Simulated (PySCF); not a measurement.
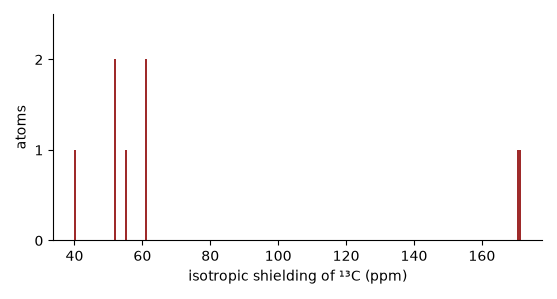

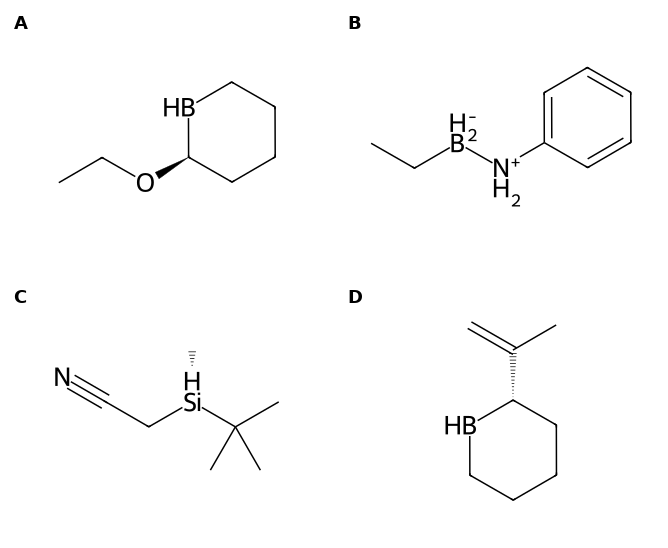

The sticks are computed shieldings of one of the molecules, for one fixed geometry (GFN2-xTB) with near-equal lines merged to their mean. Low shielding means a high chemical shift. Method: GIAO PBE0/pcSseg-1 NMR shielding, non-relativistic, gas phase (PySCF 2.14.0).

> Which molecule gives this pattern?

B, `CC[BH2-][NH2+]c1ccccc1`. Its 8 C atoms give lines at 40.3, 52.0 (2 atoms), 55.3, 61.1 (2 atoms), 170.5, 171.2 ppm.

The geometry is semi-empirical. Around B, Si such bond lengths and angles can be off by a tenth of an ångström or more and by several degrees, and values that hang on the shape move with them.

Time and hardware: 4 timed runs behind this (PBE0/pcSseg-1 NMR shielding; inputs of 24 atoms) took 95 s to 1.8 min of wall time each, on one thread of Arm Neoverse N1. The hosts were shared with other jobs.
